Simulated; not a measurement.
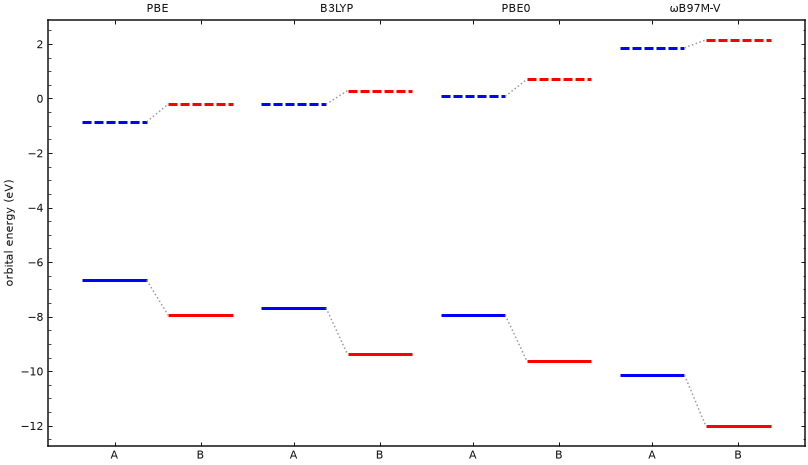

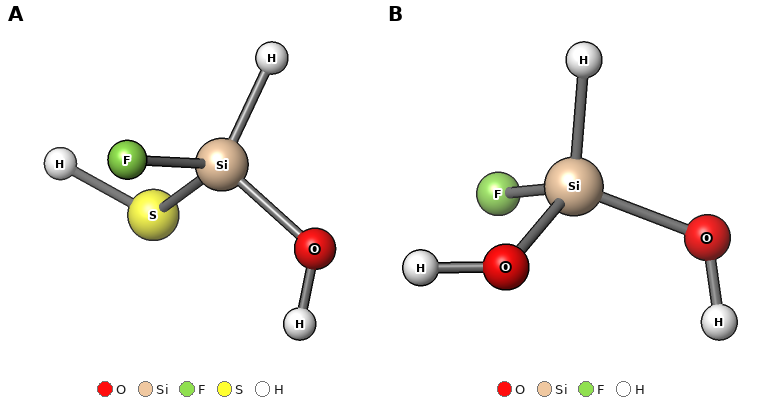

One change: A, SiH₃SOF (SMILES O[Si@H](F)S), becomes B, SiH₃O₂F (SMILES O[SiH](O)F). SH on Si is replaced by OH. HOMO (solid) and LUMO (dashed) computed in def2-TZVPP at PBE0-D4/def2-TZVP geometries, both minima by their frequencies, gas phase. Empty levels above zero depend strongly on the basis.

Question: What does the change do to HOMO and LUMO?

Answer: PBE: the HOMO falls by 1.29 eV, the LUMO rises by 0.65 eV, and the separation goes from 5.82 to 7.75 eV. B3LYP: the HOMO falls by 1.70 eV, the LUMO rises by 0.50 eV, and the separation goes from 7.46 to 9.67 eV. PBE0: the HOMO falls by 1.68 eV, the LUMO rises by 0.62 eV, and the separation goes from 8.02 to 10.32 eV. ωB97M-V: the HOMO falls by 1.87 eV, the LUMO rises by 0.30 eV, and the separation goes from 12.01 to 14.18 eV.

Question: Do the functionals agree on the effect?

Answer: They agree on the direction for both levels; the HOMO shift lies between −1.87 and −1.29 eV and the LUMO shift between 0.30 and 0.65 eV, while the separations themselves differ by up to 6.4 eV between functionals.
